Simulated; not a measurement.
**Run report: SiHCl3 (charge +1), single-point calculation**

System: SiHCl3, charge +1, multiplicity 2.
Method: PBE0/def2-SVP, UKS, dispersion D4.

The geometry was optimised with PBE0/def2-SVP.

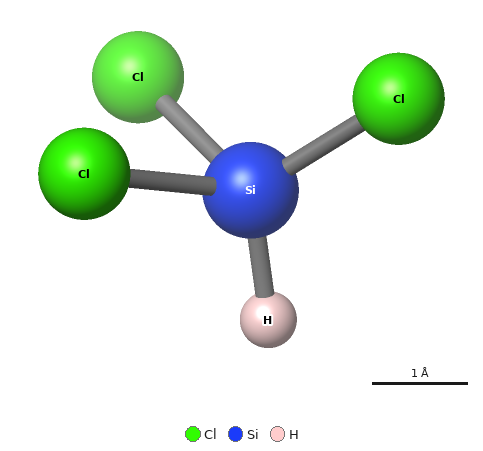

*The structure (ball-and-stick view, seen at a tilt).*

**Input**
```yaml
crystal:
  periodic: [false, false, false]
  atoms:
    - {symbol: Cl, position_ang: [1.745542, -0.605857, 0.970045]}
    - {symbol: Si, position_ang: [-0.043902, -0.091450, 0.289498]}
    - {symbol: Cl, position_ang: [-0.046401, 1.728378, -0.787779]}
    - {symbol: Cl, position_ang: [-0.450553, -0.821443, -1.653334]}
    - {symbol: H, position_ang: [-1.204686, -0.209628, 1.181559]}
basis:
  gaussian: {orbitals: def2-SVP}
total_charge: 1
magnetization: {spin_polarized: true, initial_magnetization: 1}
hamiltonian: {xc: pbe0, dispersion: d4}
```

Launched with:
```bash
dft run molecule.yaml --threads 1 --pin off --max-ram 3480MiB --events-out events.jsonl --progress --plain --runs-dir runs
```

**Output**
```
Functional definition: PBE0
  name "PBE0"
  parameter a = 0.25
  parameter kappa = 0.804
  parameter beta = 0.06672455060314922
  exchange = (1 - a)*pbe_x(kappa = kappa, mu = beta*pi^2/3) + a*exact_x
  correlation = pbe_c(beta = beta)
695 factors; integrals over basis functions are off by at most 1.3e-3 eV
mean field evaluation 1: about -45424.0521 eV, gradient 1.2e1 eV
mean field evaluation 2: about -45424.2102 eV, gradient 1.1e1 eV
mean field evaluation 4: about -45424.7840 eV, gradient 3.8e-1 eV
mean field evaluation 8: about -45424.8367 eV, gradient 4.0e-2 eV
mean field evaluation 16: about -45424.8367 eV, gradient 2.8e-4 eV
mean field -45424.83666859 eV, -1669.3319575104 hartree, gradient 3.0e-5 eV, S^2 0.753932; 2 other end points of the search recorded, 0 dependent functions left out
reference -45424.83668820 eV, -1669.3319582311 hartree; 33, 32 occupied and 44, 45 virtual orbitals, 695 factors
Total energy: -45424.98333733 eV, -1669.3373474872 hartree
```

**Key numbers**

| quantity | value |
| --- | --- |
| outcome | converged |
| total energy | −1669.337347 hartree |
| SCF energy | −1669.331958 hartree |
| dispersion energy | −0.005389 hartree |
| basis functions | 77 |
| ⟨S²⟩ | 0.754 |
| SCF solution under orbital rotations | stable |
| hardware | 1 thread of Arm Neoverse V2, 24 GiB of memory available, shared host |
| wall time | 5.7 s |
| peak memory | 0.2 GiB |
